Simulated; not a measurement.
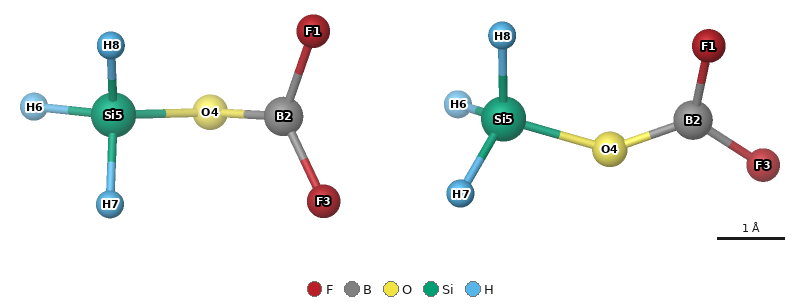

Two geometries of BSiH3OF2, drawn at one scale. One is the start of a relaxation, the other its converged end. Style: ball-and-stick. Shown at a tilt.

Method: RKS B3LYP-D4/def2-SVP. Set-up: no spin polarisation; force threshold 0.015 eV/Å; at most 40 steps.

> Which one is relaxed?

The right one is the relaxed one. The run was meant to prepare an end point of a later path (torsion) calculation, from a guessed geometry; whether the relaxed structure still is that end point isn't judged here. The energy falls by 1.590 eV in 10 geometry steps. Largest force component: 5.1 eV/Å at the start, 0.013 eV/Å at the end. The largest move after the best rigid fit is that of F3, 1.14 Å. By element the largest moves are F 1.14 Å, O 0.92 Å, H 0.78 Å, Si 0.19 Å, B 0.16 Å. Some distances before and after: F1–B2 1.500 → 1.329 Å, B2–F3 1.461 → 1.323 Å, B2–O4 1.441 → 1.340 Å, Si5–H8 1.432 → 1.488 Å. Bond angles that change, for instance: B2–O4–Si5 105.9° → 138.7°, F1–B2–O4 118.2° → 122.1°, O4–Si5–H8 112.8° → 110.2°. Among other motions, groups turn about B2–O4 by about 85°, O4–Si5 by about 55°. The run took about 70 core-seconds on a shared host.
